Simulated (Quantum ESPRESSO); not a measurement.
# 1T-ZrSSe, 1 layer: a series in biaxial strain, part 4 of 7

What law, if any, do the results for 1T-ZrSSe, 1 layer follow against biaxial strain?

Quantum ESPRESSO 7.5; plane-wave DFT, PBE, GBRV ultrasoft pseudopotentials.

So far. Step 2 (Variable-cell relaxation of the reference):  The last row is no step: it is a fresh SCF in the final cell with a new plane-wave basis, +0 meV from the row before. Step 3 (Relaxation with pw.x, -4 %): The relaxation lowers the energy by 18 meV an atom.

## (6) Bands along a path, -4 %

Bands along a path place the edges.

m0.bands.in

```
&control
  prefix = 'm0.bands'
  outdir = './out'
  pseudo_dir = './pseudo'
  calculation = 'bands'
  tefield = .true.
  dipfield = .true.
/
&system
  ibrav = 0
  nat = 3
  ntyp = 3
  ecutwfc = 40
  ecutrho = 200
  occupations = 'smearing'
  smearing = 'fd'
  degauss = 0.002
  edir = 3
  emaxpos = 0.97
  eopreg = 0.04
  eamp = 0.0
  nbnd = 18
/
&electrons
  conv_thr = 1e-07
  mixing_beta = 0.4
  electron_maxstep = 120
  mixing_mode = 'plain'
/
ATOMIC_SPECIES
  Se  78.9710  se_pbe_v1.uspp.F.UPF
  Zr  91.2240  zr_pbe_v1.uspp.F.UPF
  S   32.0600  s_pbe_v1.4.uspp.F.UPF
CELL_PARAMETERS angstrom
  3.59046325632000 0.00000000000000 0.00000000000000
  -1.79523162816000 3.10943239200000 0.00000000000000
  0.00000000000000 0.00000000000000 18.30225778000000
ATOMIC_POSITIONS crystal
  Se  0.666666666700 0.333333333300 0.413654899600
  Zr  0.000000000000 0.000000000000 0.506625287800
  S   0.333333333300 0.666666666700 0.586470445900
K_POINTS crystal_b
4
  0.0000000000 0.0000000000 0.0000000000 12
  0.5000000000 0.0000000000 0.0000000000 12
  0.3333333333 0.3333333333 0.0000000000 12
  0.0000000000 0.0000000000 0.0000000000 1
```

Started as:

```console
cp -r out/m0.scf.save out/m0.bands.save
cp out/m0.scf.xml out/m0.bands.xml
OMP_NUM_THREADS=1 mpirun -n 4 pw.x -nk 4 -in m0.bands.in > m0.bands.out
```

Log:

```text
[banner, memory and clock lines left out]
Program PWSCF v.7.5 starts

          URL

     Presently no symmetry can be used with electric field

     Atomic positions and unit cell read from directory:
     ./out/m0.bands.save/

     G-vector sticks info

     bravais-lattice index     =            0
     lattice parameter (alat)  =       6.7850  a.u.
     unit-cell volume          =    1378.9003 (a.u.)^3
     number of atoms/cell      =            3
     number of atomic types    =            3
     number of electrons       =        24.00
     number of Kohn-Sham states=           18
     kinetic-energy cutoff     =      40.0000  Ry
     charge density cutoff     =     200.0000  Ry
     Exchange-correlation=  SLA  PW   PBX  PBC
                           (   1   4   3   4   0   0   0)

     celldm(1)=   6.784992  celldm(2)=   0.000000  celldm(3)=   0.000000
     celldm(4)=   0.000000  celldm(5)=   0.000000  celldm(6)=   0.000000

     crystal axes: (cart. coord. in units of alat)
               a(1) = (   1.000000   0.000000   0.000000 )
               a(2) = (  -0.500000   0.866025   0.000000 )
               a(3) = (   0.000000   0.000000   5.097464 )

     reciprocal axes: (cart. coord. in units 2 pi/alat)
               b(1) = (  1.000000  0.577350 -0.000000 )
               b(2) = (  0.000000  1.154701  0.000000 )
               b(3) = (  0.000000 -0.000000  0.196176 )

     PseudoPot. # 1 for Se read from file:
     ./pseudo/se_pbe_v1.uspp.F.UPF
     Pseudo is Ultrasoft + core correction, Zval =  6.0
     Generated by new atomic code, or converted to UPF format
     Using radial grid of  877 points,  6 beta functions with:
                l(1) =   0
                l(2) =   0
                l(3) =   1
                l(4) =   1
                l(5) =   2
                l(6) =   2
     Q(r) pseudized with  8 coefficients,  rinner =    1.300   1.300   1.300
                                                       1.300   1.300

     PseudoPot. # 2 for Zr read from file:
     ./pseudo/zr_pbe_v1.uspp.F.UPF
     Pseudo is Ultrasoft + core correction, Zval = 12.0
     Generated by new atomic code, or converted to UPF format
     Using radial grid of  887 points,  6 beta functions with:
                l(1) =   0
                l(2) =   0
                l(3) =   1
                l(4) =   1
                l(5) =   2
                l(6) =   2
     Q(r) pseudized with  6 coefficients,  rinner =    1.200   1.200   1.200
                                                       1.200   1.200

     PseudoPot. # 3 for S  read from file:
     ./pseudo/s_pbe_v1.4.uspp.F.UPF
     Pseudo is Ultrasoft + core correction, Zval =  6.0
     Generated by new atomic code, or converted to UPF format
     Using radial grid of  907 points,  6 beta functions with:
                l(1) =   0
                l(2) =   0
                l(3) =   1
                l(4) =   1
                l(5) =   2
                l(6) =   2
     Q(r) pseudized with  8 coefficients,  rinner =    1.300   1.300   1.300
                                                       1.300   1.300

     atomic species   valence    mass     pseudopotential
     Se                6.00    78.97100     Se( 1.00)
     Zr               12.00    91.22400     Zr( 1.00)
     S                 6.00    32.06000     S ( 1.00)

     No symmetry found

   Cartesian axes

     site n.     atom                  positions (alat units)
         1        Se     tau(   1) = (   0.5000000   0.2886751   2.1085910  )
         2        Zr     tau(   2) = (   0.0000000   0.0000000   2.5825042  )
         3        S      tau(   3) = (  -0.0000000   0.5773503   2.9895121  )

     number of k points=    37  Fermi-Dirac smearing, width (Ry)=  0.0020
                       cart. coord. in units 2pi/alat
        k(    1) = (   0.0000000   0.0000000   0.0000000), wk =   0.0540541
        k(    2) = (   0.0416667   0.0240563   0.0000000), wk =   0.0540541
        k(    3) = (   0.0833333   0.0481125   0.0000000), wk =   0.0540541
        k(    4) = (   0.1250000   0.0721688   0.0000000), wk =   0.0540541
        k(    5) = (   0.1666667   0.0962250   0.0000000), wk =   0.0540541
        k(    6) = (   0.2083333   0.1202813   0.0000000), wk =   0.0540541
        k(    7) = (   0.2500000   0.1443376   0.0000000), wk =   0.0540541
        k(    8) = (   0.2916667   0.1683938   0.0000000), wk =   0.0540541
        k(    9) = (   0.3333333   0.1924501   0.0000000), wk =   0.0540541
        k(   10) = (   0.3750000   0.2165064   0.0000000), wk =   0.0540541
        k(   11) = (   0.4166667   0.2405626   0.0000000), wk =   0.0540541
        k(   12) = (   0.4583333   0.2646189   0.0000000), wk =   0.0540541
        k(   13) = (   0.5000000   0.2886751   0.0000000), wk =   0.0540541
        k(   14) = (   0.4861111   0.3127314   0.0000000), wk =   0.0540541
        k(   15) = (   0.4722222   0.3367877   0.0000000), wk =   0.0540541
        k(   16) = (   0.4583333   0.3608439   0.0000000), wk =   0.0540541
        k(   17) = (   0.4444444   0.3849002   0.0000000), wk =   0.0540541
        k(   18) = (   0.4305556   0.4089564   0.0000000), wk =   0.0540541
        k(   19) = (   0.4166667   0.4330127   0.0000000), wk =   0.0540541
        k(   20) = (   0.4027778   0.4570690   0.0000000), wk =   0.0540541
        k(   21) = (   0.3888889   0.4811252   0.0000000), wk =   0.0540541
        k(   22) = (   0.3750000   0.5051815   0.0000000), wk =   0.0540541
        k(   23) = (   0.3611111   0.5292377   0.0000000), wk =   0.0540541
        k(   24) = (   0.3472222   0.5532940   0.0000000), wk =   0.0540541
        k(   25) = (   0.3333333   0.5773503   0.0000000), wk =   0.0540541
        k(   26) = (   0.3055556   0.5292377   0.0000000), wk =   0.0540541
        k(   27) = (   0.2777778   0.4811252   0.0000000), wk =   0.0540541
        k(   28) = (   0.2500000   0.4330127   0.0000000), wk =   0.0540541
        k(   29) = (   0.2222222   0.3849002   0.0000000), wk =   0.0540541
        k(   30) = (   0.1944444   0.3367877   0.0000000), wk =   0.0540541
        k(   31) = (   0.1666667   0.2886751   0.0000000), wk =   0.0540541
        k(   32) = (   0.1388889   0.2405626   0.0000000), wk =   0.0540541
        k(   33) = (   0.1111111   0.1924501   0.0000000), wk =   0.0540541
        k(   34) = (   0.0833333   0.1443376   0.0000000), wk =   0.0540541
        k(   35) = (   0.0555556   0.0962250   0.0000000), wk =   0.0540541
        k(   36) = (   0.0277778   0.0481125   0.0000000), wk =   0.0540541
        k(   37) = (   0.0000000   0.0000000   0.0000000), wk =   0.0540541

     Dense  grid:    65927 G-vectors     FFT dimensions: (  32,  32, 160)

[...]
3.6012   3.9698

          k = 0.1250 0.0722 0.0000 (  5862 PWs)   bands (ev):

   -50.2126 -28.2920 -28.1828 -28.1458 -13.9779 -13.1500  -5.2402  -4.2057
    -3.6715  -2.2811  -1.9327  -1.3620   0.2463   0.8293   1.0393   3.0172
     3.5770   4.1792

          k = 0.1667 0.0962 0.0000 (  5864 PWs)   bands (ev):

   -50.2100 -28.2845 -28.2157 -28.1529 -13.8585 -13.1410  -5.0846  -4.4029
    -3.6362  -2.6712  -2.0088  -1.5601   0.1248   1.0778   1.2109   2.8870
     3.5731   4.4193

          k = 0.2083 0.1203 0.0000 (  5870 PWs)   bands (ev):

   -50.2070 -28.2769 -28.2526 -28.1613 -13.7180 -13.1276  -4.9286  -4.5454
    -3.6099  -3.2019  -2.0146  -1.7215  -0.0289   1.3020   1.3730   2.9069
     3.6020   4.6854

          k = 0.2500 0.1443 0.0000 (  5904 PWs)   bands (ev):

   -50.2038 -28.2970 -28.2636 -28.1702 -13.5686 -13.1058  -4.8931  -4.5337
    -3.6864  -3.6016  -2.0996  -1.8364  -0.1921   1.4965   1.5360   3.0777
     3.6649   4.9782

          k = 0.2917 0.1684 0.0000 (  5902 PWs)   bands (ev):

   -50.2005 -28.3364 -28.2548 -28.1791 -13.4302 -13.0656  -5.0036  -4.4434
    -4.0055  -3.6144  -2.2587  -1.9050  -0.3415   1.6661   1.7136   3.3654
     3.7515   5.2794

          k = 0.3333 0.1925 0.0000 (  5906 PWs)   bands (ev):

   -50.1974 -28.3735 -28.2459 -28.1873 -13.3292 -12.9920  -5.1941  -4.5211
    -3.9870  -3.6441  -2.4527  -1.9362  -0.4647   1.8182   1.9122   3.7265
     3.8453   5.4050

          k = 0.3750 0.2165 0.0000 (  5914 PWs)   bands (ev):

   -50.1948 -28.4051 -28.2382 -28.1944 -13.2747 -12.8891  -5.4397  -4.5747
    -3.8792  -3.6814  -2.6217  -1.9434  -0.5609   1.9551   2.1285   3.9308
     4.1116   5.1822

          k = 0.4167 0.2406 0.0000 (  5912 PWs)   bands (ev):

   -50.1928 -28.4293 -28.2322 -28.1998 -13.2498 -12.7877  -5.6659  -4.5428
    -3.8572  -3.7160  -2.7087  -1.9396  -0.6321   2.0700   2.3467   3.9972
     4.4167   4.9336

          k = 0.4583 0.2646 0.0000 (  5908 PWs)   bands (ev):

   -50.1916 -28.4444 -28.2285 -28.2032 -13.2391 -12.7160  -5.8182  -4.4691
    -3.9221  -3.7400  -2.7182  -1.9340  -0.6775   2.1488   2.5280   4.0385
     4.4084   4.9292

          k = 0.5000 0.2887 0.0000 (  5906 PWs)   bands (ev):

   -50.1911 -28.4495 -28.2272 -28.2044 -13.2361 -12.6903  -5.8715  -4.4245
    -3.9709  -3.7485  -2.7109  -1.9316  -0.6935   2.1771   2.6035   4.0524
     4.3349   4.9558

          k = 0.4861 0.3127 0.0000 (  5910 PWs)   bands (ev):

   -50.1911 -28.4487 -28.2271 -28.2059 -13.2323 -12.6914  -5.8621  -4.4316
    -3.9663  -3.7487  -2.7093  -1.9931  -0.6428   2.1678   2.5907   4.0053
     4.3718   4.9779

          k = 0.4722 0.3368 0.0000 (  5910 PWs)   bands (ev):

   -50.1909 -28.4464 -28.2267 -28.2106 -13.2213 -12.6949  -5.8343  -4.4523
    -3.9532  -3.7480  -2.7066  -2.1526  -0.5145   2.1424   2.5527   3.9011
     4.4462   5.0436

          k = 0.4583 0.3608 0.0000 (  5918 PWs)   bands (ev):

   -50.1907 -28.4425 -28.2261 -28.2181 -13.2035 -12.7005  -5.7884  -4.4850
    -3.9332  -3.7436  -2.7091  -2.3656  -0.3470   2.1071   2.4908   3.7783
     4.5181   5.1544

          k = 0.4444 0.3849 0.0000 (  5908 PWs)   bands (ev):

   -50.1904 -28.4371 -28.2283 -28.2251 -13.1795 -12.7081  -5.7251  -4.5267
    -3.9101  -3.7317  -2.7369  -2.5875  -0.1639   2.0678   2.4071   3.6570
     4.5657   5.3131

          k = 0.4306 0.4090 0.0000 (  5914 PWs)   bands (ev):

   -50.1901 -28.4303 -28.2407 -28.2243 -13.1505 -12.7175  -5.6457  -4.5736
    -3.8904  -3.7086  -2.8940  -2.6994   0.0243   2.0273   2.3050   3.5519
     4.5796   5.5164

          k = 0.4167 0.4330 0.0000 (  5902 PWs)   bands (ev):

   -50.1897 -28.4222 -28.2550 -28.2232 -13.1179 -12.7282  -5.5515  -4.6216
    -3.8850  -3.6721  -3.1195  -2.7469   0.2146   1.9843   2.1884   3.4760
     4.5597   5.7547

          k = 0.4028 0.4571 0.0000 (  5901 PWs)   bands (ev):

   -50.1893 -28.4128 -28.2707 -28.2221 -13.0836 -12.7398  -5.4446  -4.6664
    -3.9129  -3.6242  -3.3146  -2.8035   0.4065   1.9337   2.0623   3.4397
     4.5082   6.0160

          k = 0.3889 0.4811 0.0000 (  5905 PWs)   bands (ev):

   -50.1889 -28.4024 -28.2873 -28.2210 -13.0498 -12.7513  -5.3278  -4.7042
    -4.0013  -3.5745  -3.4322  -2.8746   0.6007   1.8677   1.9346   3.4491
     4.4278   6.2817

          k = 0.3750 0.5052 0.0000 (  5901 PWs)   bands (ev):

   -50.1885 -28.3911 -28.3041 -28.2201 -13.0192 -12.7615  -5.2057  -4.7307
    -4.1507  -3.5496  -3.4417  -2.9582   0.7977   1.7684   1.8269   3.5043
     4.3215   6.4572

          k = 0.3611 0.5292 0.0000 (  5901 PWs)   bands (ev):

   -50.1882 -28.3790 -28.3206 -28.2193 -12.9949 -12.7691  -5.0880  -4.7386
    -4.3238  -3.5426  -3.3849  -3.0495   0.9954   1.6430   1.7399   3.5993
     4.1945   6.5054

          k = 0.3472 0.5533 0.0000 (  5911 PWs)   bands (ev):

   -50.1880 -28.3667 -28.3358 -28.2188 -12.9798 -12.7730  -4.9970  -4.7132
    -4.4860  -3.5334  -3.3126  -3.1416   1.1835   1.5241   1.6586   3.7218
     4.0557   6.5198

          k = 0.3333 0.5774 0.0000 (  5907 PWs)   bands (ev):

   -50.1880 -28.3581 -28.3454 -28.2186 -12.9749 -12.7738  -4.9638  -4.6629
    -4.5857  -3.5284  -3.2520  -3.2102   1.2890   1.4651   1.6075   3.8185
     3.9544   6.5228

          k = 0.3056 0.5292 0.0000 (  5893 PWs)   bands (ev):

   -50.1883 -28.3759 -28.3229 -28.2195 -12.9899 -12.7783  -5.0547  -4.7278
    -4.3670  -3.5556  -3.3583  -3.0607   1.1189   1.3741   1.8833   3.5723
     4.2103   6.5151

          k = 0.2778 0.4811 0.0000 (  5893 PWs)   bands (ev):

   -50.1893 -28.3886 -28.2948 -28.2223 -13.0231 -12.8099  -5.1558  -4.7084
    -4.1334  -3.5723  -3.4420  -2.8736   0.9200   1.2449   2.2137   3.3246
     4.4543   6.4867

          k = 0.2500 0.4330 0.0000 (  5889 PWs)   bands (ev):

   -50.1911 -28.3892 -28.2676 -28.2269 -13.0650 -12.8817  -5.1527  -4.6780
    -3.9914  -3.5995  -3.4027  -2.6646   0.7399   1.1360   2.4015   3.1677
     4.5194   6.4049

          k = 0.2222 0.3849 0.0000 (  5877 PWs)   bands (ev):

   -50.1937 -28.3771 -28.2453 -28.2303 -13.1240 -12.9809  -5.0484  -4.6416
    -3.9527  -3.6810  -3.1804  -2.4412   0.5855   1.0342   2.4327   3.0600
     4.3608   6.0840

          k = 0.1944 0.3368 0.0000 (  5873 PWs)   bands (ev):

   -50.1969 -28.3530 -28.2467 -28.2142 -13.2390 -13.0569  -4.9094  -4.5422
    -4.0966  -3.5749  -2.9348  -2.2215   0.4747   0.9337   2.3331   2.9928
     4.0367   5.6908

          k = 0.1667 0.2887 0.0000 (  5873 PWs)   bands (ev):

   -50.2006 -28.3191 -28.2565 -28.1938 -13.4085 -13.0955  -4.7977  -4.5118
    -4.1058  -3.3996  -2.6783  -2.0335   0.4225   0.8466   2.1007   3.0306
     3.6480   5.2901

          k = 0.1389 0.2406 0.0000 (  5887 PWs)   bands (ev):

   -50.2045 -28.2800 -28.2663 -28.1760 -13.5939 -13.1187  -4.7246  -4.6756
    -3.8491  -3.1750  -2.3929  -1.9064   0.4218   0.7854   1.8040   3.1455
     3.2917   4.9203

          k = 0.1111 0.1925 0.0000 (  5875 PWs)   bands (ev):

   -50.2082 -28.2792 -28.2357 -28.1613 -13.7715 -13.1349  -4.9608  -4.5105
    -3.6942  -2.7949  -2.1148  -1.8207   0.4427   0.7346   1.5017   3.0524
     3.2975   4.5911

          k = 0.0833 0.1443 0.0000 (  5865 PWs)   bands (ev):

   -50.2115 -28.2886 -28.1963 -28.1500 -13.9254 -13.1465  -5.1684  -4.2985
    -3.6725  -2.3353  -2.0014  -1.5860   0.4566   0.6449   1.2142   3.0226
     3.4394   4.2983

          k = 0.0556 0.0962 0.0000 (  5863 PWs)   bands (ev):

   -50.2141 -28.2962 -28.1641 -28.1420 -14.0438 -13.1545  -5.3281  -4.0580
    -3.6986  -2.3026  -1.6060  -1.2603   0.4417   0.5001   0.9461   3.1982
     3.5519   4.0377

          k = 0.0278 0.0481 0.0000 (  5863 PWs)   bands (ev):

   -50.2158 -28.3011 -28.1430 -28.1372 -14.1182 -13.1593  -5.4283  -3.8379
    -3.7271  -2.4664  -1.1145  -0.9905   0.3424   0.3665   0.7457   3.4760
     3.6188   3.8366

          k = 0.0000 0.0000 0.0000 (  5877 PWs)   bands (ev):

   -50.2163 -28.3027 -28.1356 -28.1356 -14.1436 -13.1609  -5.4624  -3.7385
    -3.7385  -2.5523  -0.8791  -0.8791   0.2738   0.2738   0.6847   3.6376
     3.6376   3.7600

     XML data file, pseudopotentials, collected wavefunctions

                                        0.00s GPU  (     579 calls)
[key lines of the parts left out:]
Dipole field         -0.0000 Ry au,
```

Run time: 26 s. Hardware: 4 MPI ranks of Arm Neoverse V1, shared host; peak memory 0.31 GiB.

Read from the output:

```
valence top, on the run's zero : -0.8791 eV
```

Band numbers count within the set of bands kept for display. The electronic bands at the labelled points (eV, zero at the highest filled level of the SCF mesh; v1 is the highest filled band, c1 the lowest empty one):

| point | v4 | v3 | v2 | v1 | c1 | c2 | c3 | c4 |
| --- | --- | --- | --- | --- | --- | --- | --- | --- |
| Γ | -2.86 | -1.67 | 0.00 | 0.00 | 1.15 | 1.15 | 1.56 | 4.52 |
| M | -3.09 | -2.87 | -1.83 | -1.05 | 0.19 | 3.06 | 3.48 | 4.93 |
| K | -3.71 | -2.65 | -2.37 | -2.33 | 2.17 | 2.34 | 2.49 | 4.70 |
| Γ | -2.86 | -1.67 | 0.00 | 0.00 | 1.15 | 1.15 | 1.56 | 4.52 |

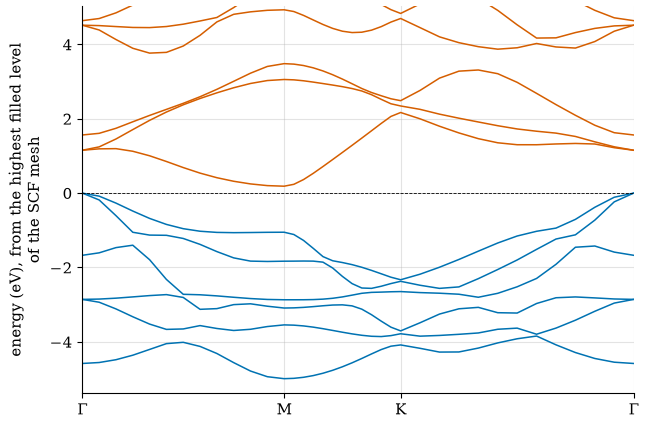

Electronic bands along the path; lines of filled and empty bands in two colours.

Along this path the valence top lies at Γ and the conduction bottom at M.

(Continued in part 5 of 7.)

[Logs are printed without paths, hosts, clocks, repeated set-up lines and the standing remarks that a program may print on its own settings, such as how far it seeks lower states.]

[Hosts, paths, dates, database ids (printed as entryN), source tags and the programs' standing remarks are cut or masked in the printed files.]

[Maps of the electrostatic potential energy from the unnamed code leave out the sawtooth potential of an applied field or a dipole correction, so their vacuum need not be flat; planar profiles and work functions include it.]
